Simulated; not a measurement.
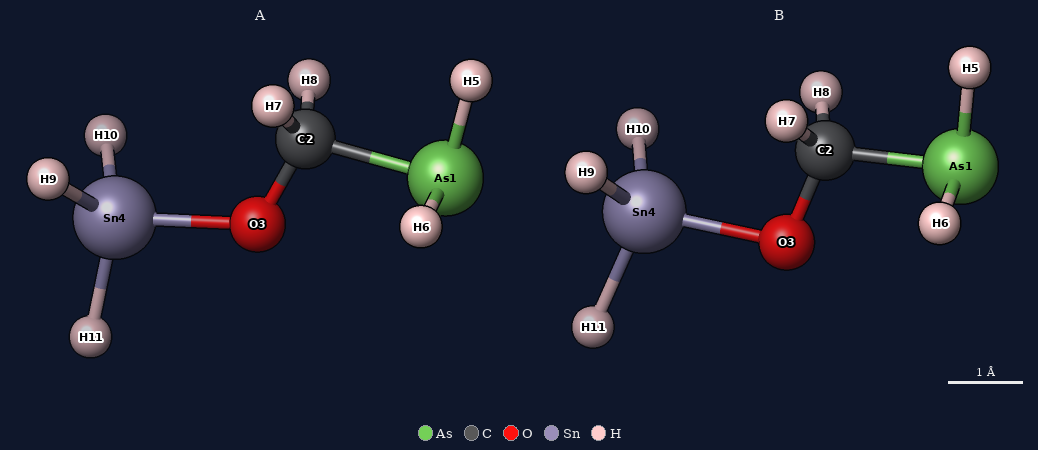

Two geometries of CH7AsOSn, drawn at one scale. One is the start of a relaxation, the other its converged end. A ball-and-stick model, seen at a tilt.

The calculation used RKS PBE/def2-SVP. Set-up: no spin polarisation; force threshold 0.015 eV/Å; at most 40 steps.

### Which geometry has the lower energy?

Structure A is the relaxed one. The run was meant to prepare an end point of a later path (inversion) calculation, from a guessed geometry; whether the relaxed structure still is that end point isn't judged here. The atom that moves furthest after the best rigid fit is H5 (0.33 Å). By element the largest moves are H 0.33 Å, O 0.28 Å, Sn 0.19 Å, C 0.17 Å, As 0.17 Å. Some distances before and after: As1–C2 1.908 → 2.019 Å, Sn4–H11 1.816 → 1.720 Å, Sn4–H9 1.672 → 1.732 Å, As1–H6 1.586 → 1.542 Å. Bond angles that change, for instance: C2–O3–Sn4 103.6° → 119.7°, H10–Sn4–H11 107.8° → 113.5°, H9–Sn4–H11 110.6° → 113.4°. The energy falls by 0.328 eV in 7 geometry steps. Largest force component: 1.6 eV/Å at the start, 0.0075 eV/Å at the end. The run took 17 s on 2 threads of Intel(R) Xeon(R) Platinum 8488C (Sapphire Rapids), with other jobs on the host, peak memory 0.19 GiB.
